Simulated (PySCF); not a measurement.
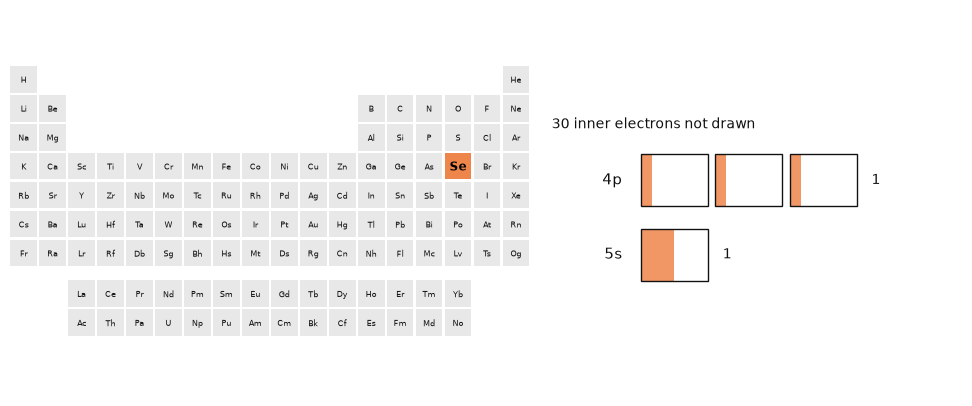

*Left, the place of selenium in the periodic table; right, the outer shells of the nominal configuration: a box for each of the 2l + 1 orbitals, shaded by the share of the shell that is filled, with the electron count at the right.*

Run report: Se²⁺, atomic calculation

System: Se²⁺, configuration 1s2 2s2 2p6 3s2 3p6 3d10 4s2 4p1 5s1, multiplicity 3.
Method: unrestricted PBE, aug-cc-pVTZ-DK, spin-free X2C-1e, Gaussian nucleus (PySCF).

**Input file**
```python
from pyscf import gto, scf, dft, mp, cc
import basis_set_exchange as bse
mol = gto.M(atom="Se 0 0 0", charge=2, spin=2, symmetry="D2h",
            basis=gto.basis.parse(bse.get_basis("aug-cc-pVTZ-DK", elements=["Se"], fmt="nwchem")),
            nucmod="G")
mf = dft.UKS(mol, xc="PBE").sfx2c1e()
mf.irrep_nelec = {'Ag': (7, 6), 'B1g': (1, 1), 'B2g': (1, 1), 'B3g': (1, 1), 'B1u': (2, 2), 'B2u': (3, 2), 'B3u': (2, 2)}
mf.kernel()
```

The script is an equivalent of what the driver set up; the driver started from orbitals of its own, so the log can be shorter than this script's would be, and it computed the properties (radii, ⟨L²⟩, response) afterwards. It held the occupations shell by shell, which the script's counts by irreducible representation don't always enforce.

Hardware: 1 CPU thread, shared host.

**Output (extracts)**
```
damping factor = 0
level_shift factor = 0
DIIS = <class 'pyscf.scf.diis.CDIIS'>
diis_start_cycle = 1
diis_space = 10
diis_damp = 0
SCF conv_tol = 1e-09
SCF conv_tol_grad = None
number electrons alpha = 17  beta = 15
XC functionals = PBE
    J. P. Perdew, K. Burke, and M. Ernzerhof.,  Phys. Rev. Lett. 77, 3865 (1996)
    J. P. Perdew, K. Burke, and M. Ernzerhof.,  Phys. Rev. Lett. 78, 1396 (1997)
    J. P. Perdew, K. Burke, and M. Ernzerhof.,  Phys. Rev. Lett. 77, 3865 (1996)
    J. P. Perdew, K. Burke, and M. Ernzerhof.,  Phys. Rev. Lett. 78, 1396 (1997)
cycle= 1 E= -2427.79056961123  delta_E= -0.0193  |g|= 0.118  |ddm|= 1.44
cycle= 2 E= -2427.79325939395  delta_E= -0.00269  |g|= 0.0829  |ddm|= 0.714
cycle= 3 E= -2427.7944250333  delta_E= -0.00117  |g|= 0.00442  |ddm|= 0.107
cycle= 4 E= -2427.78624853226  delta_E= 0.00818  |g|= 0.0364  |ddm|= 2.02
cycle= 5 E= -2427.78611681756  delta_E= 0.000132  |g|= 0.0384  |ddm|= 0.0149
cycle= 6 E= -2427.78674688618  delta_E= -0.00063  |g|= 0.0246  |ddm|= 0.19
cycle= 7 E= -2427.7867982666  delta_E= -5.14e-05  |g|= 0.0229  |ddm|= 0.0642
cycle= 8 E= -2427.78678423999  delta_E= 1.4e-05  |g|= 0.024  |ddm|= 0.0185
cycle= 9 E= -2427.7867924943  delta_E= -8.25e-06  |g|= 0.0235  |ddm|= 0.0134
cycle= 10 E= -2427.78681129095  delta_E= -1.88e-05  |g|= 0.0214  |ddm|= 0.0486
[... 81 cycles left out ...]
cycle= 42 E= -2427.7838732868  delta_E= -3.12e-06  |g|= 0.0068  |ddm|= 0.00229
cycle= 43 E= -2427.78387572917  delta_E= -2.44e-06  |g|= 0.00681  |ddm|= 0.00232
cycle= 44 E= -2427.78386948349  delta_E= 6.25e-06  |g|= 0.00698  |ddm|= 0.00247
cycle= 45 E= -2427.78385966059  delta_E= 9.82e-06  |g|= 0.00709  |ddm|= 0.00309
cycle= 46 E= -2427.78385838523  delta_E= 1.28e-06  |g|= 0.00701  |ddm|= 0.00739
cycle= 47 E= -2427.78386490065  delta_E= -6.52e-06  |g|= 0.00687  |ddm|= 0.00817
cycle= 48 E= -2427.78385582159  delta_E= 9.08e-06  |g|= 0.00704  |ddm|= 0.00319
cycle= 49 E= -2427.78385838016  delta_E= -2.56e-06  |g|= 0.00681  |ddm|= 0.00218
cycle= 50 E= -2427.78386127241  delta_E= -2.89e-06  |g|= 0.00674  |ddm|= 0.00112
cycle= 51 E=
```

**What the run reported**

- outcome: not converged
- total energy: −2427.7853 hartree
- ⟨S²⟩: 2.001
- ⟨L²⟩: 2.09
- SCF iterations: 170
- CPU time: 31 s (integrals apart)

**Diagnosis**

The run did not meet its convergence test in 170 iterations, so its last values are not results. This is not the ground configuration of the species.
